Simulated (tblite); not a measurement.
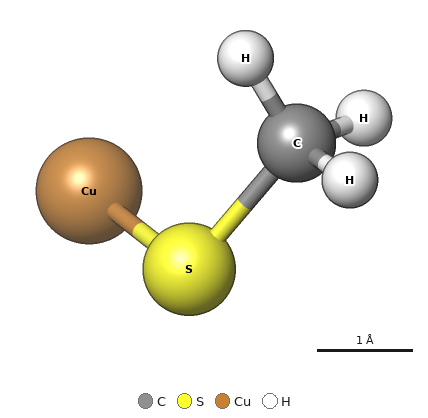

*The structure (ball-and-stick view, seen at a tilt). Sticks mark near contacts.*

## Run report: CH3CuS, polarizability calculation

System: CH3CuS, SMILES C[S][Cu].
Method: GFN2-xTB, R-SCC (tblite 0.8.0).

The geometry comes from this level: PBE0-D4/def2-TZVP.

### Log
```
E = -10.77513985 Eh
polarizability tensor (bohr^3)
     76.5998     -1.3526      9.9555
     -1.3532     73.8065     -1.0432
      9.9558     -1.0428     73.5602
principal values [65.008 73.557 85.402]  isotropic 74.656
```

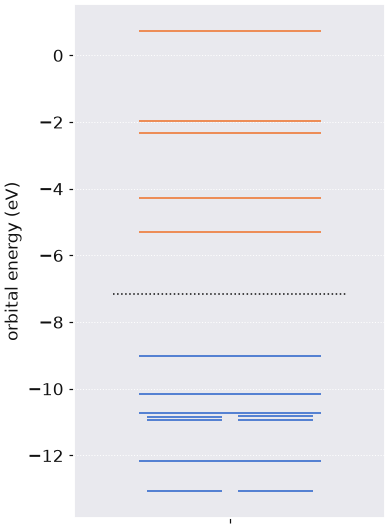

*Orbital energies near the frontier; the dotted line parts filled from empty levels, and levels within 0.02 eV of each other stand side by side.*

Highest filled −9.00 eV, lowest empty −5.28 eV, 3.72 eV apart.

This output came from the following input.

### Input (run.py)
```python
"""GFN2-xTB finite-field polarizability"""
import json
import numpy as np
from tblite.interface import Calculator
from tblite.library import ffi
from tblite.interface import symbols_to_numbers

symbols = list(map(str, np.loadtxt("input.xyz", skiprows=2, usecols=0, dtype=str, ndmin=1)))
numbers = np.array(symbols_to_numbers(symbols))
positions = np.loadtxt("input.xyz", skiprows=2, usecols=(1, 2, 3), ndmin=2) / 0.529177210903

def dipole(field):
    tb = Calculator("GFN2-xTB", numbers, positions, charge=0, uhf=0)
    tb.set("verbosity", 0)
    tb.set("accuracy", 0.01)
    tb.add("electric-field", ffi.new("double[3]", list(field)))
    return tb.singlepoint()

F = 0.001  # field step, atomic units
result = dipole([0.0, 0.0, 0.0])
alpha = np.array([(dipole(F * v).get('dipole') - dipole(-F * v).get('dipole')) / (2 * F) for v in np.eye(3)])
print(f"E = {result.get('energy'):.8f} Eh")
print("polarizability tensor (bohr^3)")
for row in alpha:
    print("".join(f"{v:12.4f}" for v in row))
w = np.linalg.eigvalsh((alpha + alpha.T) / 2)
print("principal values", np.round(w, 3), " isotropic %.3f" % w.mean())
out = {k: np.asarray(result.get(k)).tolist() for k in ("energy", "gradient", "charges", "dipole", "orbital-energies", "orbital-occupations")}
out.update(symbols=symbols, positions=(positions * 0.529177210903).tolist(), alpha=alpha.tolist())
json.dump(out, open("results.json", "w"))
```

### File input.xyz
```
6

C     -0.361000     0.349400    -0.319400
S      0.131700    -1.355400     0.081400
Cu     1.727000    -1.126700     1.456800
H     -1.184100     0.271400    -1.032500
H      0.446800     0.908800    -0.789900
H     -0.718300     0.888500     0.557300
```

Launched with:
```bash
python run.py
```

### Summary

| quantity | value |
| --- | --- |
| outcome | converged |
| total energy | −10.775140 hartree |
| basis functions | 25 |
| largest force | 0.573 eV/Å |
| HOMO | −9.00 eV |
| LUMO | −5.28 eV |
| dipole moment | 5.92 D |
| hardware | 1 thread of Intel Xeon @ 2.70GHz, 189 GiB of memory available, shared host |
| peak memory | 0.067 GiB |

Timing: the tblite run behind this (6 atoms in its input) took 0.33 s of wall time on one thread of Intel Xeon at 2.7 GHz. The machine was shared with other jobs, which can slow a run.
